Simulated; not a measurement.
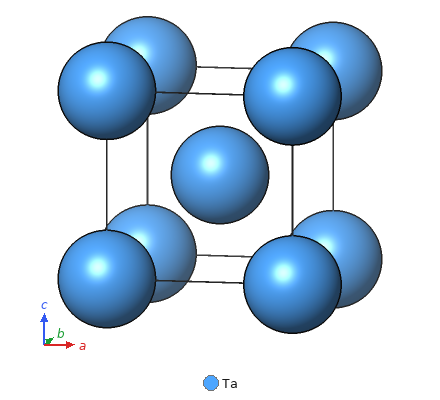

Ta (Im-3m, No. 229): a calculation's starting geometry.

```cif
data_structure
_symmetry_space_group_name_H-M 'Im-3m'
_symmetry_Int_Tables_number 229
_cell_length_a 3.3043
_cell_length_b 3.3043
_cell_length_c 3.3043
_cell_angle_alpha 90.000
_cell_angle_beta 90.000
_cell_angle_gamma 90.000
_cell_volume 36.08
loop_
_atom_site_label
_atom_site_type_symbol
_atom_site_symmetry_multiplicity
_atom_site_Wyckoff_symbol
_atom_site_fract_x
_atom_site_fract_y
_atom_site_fract_z
_atom_site_occupancy
Ta1 Ta 2 a 0.00000 0.00000 0.00000 1
```

What will a projected-potential map along [001] show? Computed as the sum of neutral-atom potentials (tabulated electron scattering factors, B = 0.3 Å²) projected along the beam and smoothed by 0.25 Å; brighter is more positive. The display is stretched by a gamma of 0.7; percentages refer to the linear signal.

The columns repeat on a square net with a repeat of 2.34 Å (plane group p4mm). All columns are alike (Ta). The shortest distance between visible columns is 2.34 Å in projection. Along the beam the structure repeats every 3.30 Å (by the cell; the image doesn't show it).

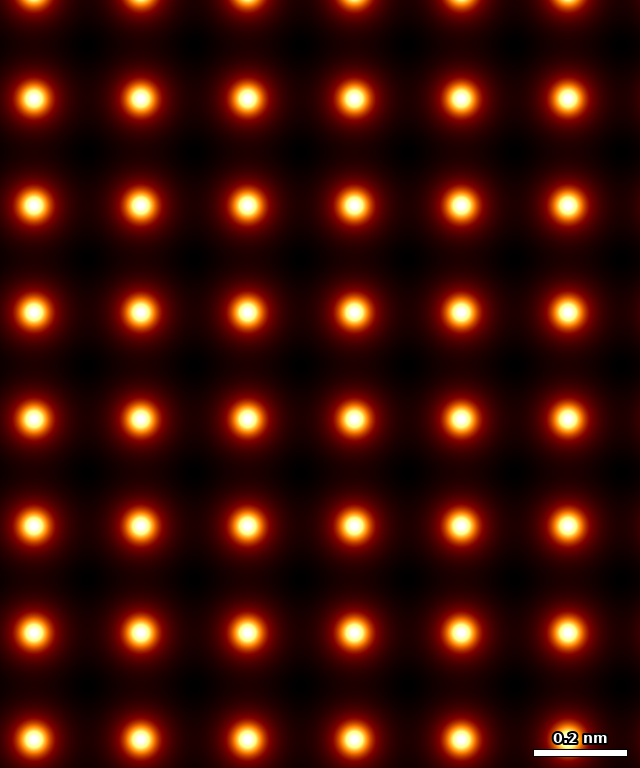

The simulated image.

What mean inner potential do neutral atoms give for this crystal?

About 34 V (the sum of the forward scattering factors over the cell volume; bonding usually lowers the true value).

Timing: a run of the r2SCAN single point behind this took 16 s of wall time on 2 threads (processor not recorded). The program was a development build.
